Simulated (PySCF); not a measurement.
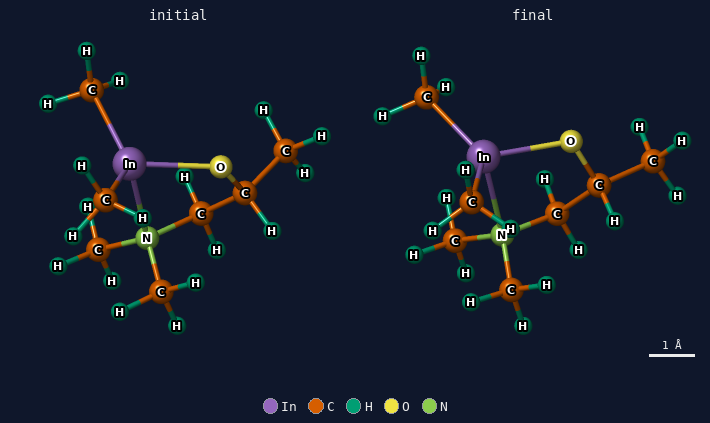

The structure of C$_{7}$H$_{18}$InNO before (left) and after (right) a relaxation, at one scale.

Style: ball-and-stick. Shown from a free direction.

The start comes from GFN2-xTB. Its atoms were then displaced at random by about 0.03 Å.

Method: PySCF 2.14.0, density-fitted response routines, PBE0-D3(BJ)/def2-SVP geometry optimisation, gas phase. 

What changed between the two?

The energy falls by 15.8 kcal/mol in 26 geometry steps. The largest move after the best rigid fit is that of an H atom, 0.78 Å. By element the largest moves are H 0.78 Å, O 0.68 Å, C 0.50 Å, In 0.19 Å, N 0.08 Å. Near-neighbour distances that change, for instance: C–In 2.275 → 2.163 Å, C–H 1.047 → 1.107 Å, C–H 1.150 → 1.100 Å, C–C 1.491 → 1.536 Å. Bond angles that change, for instance: C–In–N 112.9° → 103.8°, H–C–H 114.1° → 108.1°, N–C–H 104.3° → 109.9°. Among other motions, torsion angles change about C–In by about 25°. Cost: 15 min on 2 threads of Intel(R) Xeon(R) Platinum 8259CL CPU @ 2.50GHz (shared host).
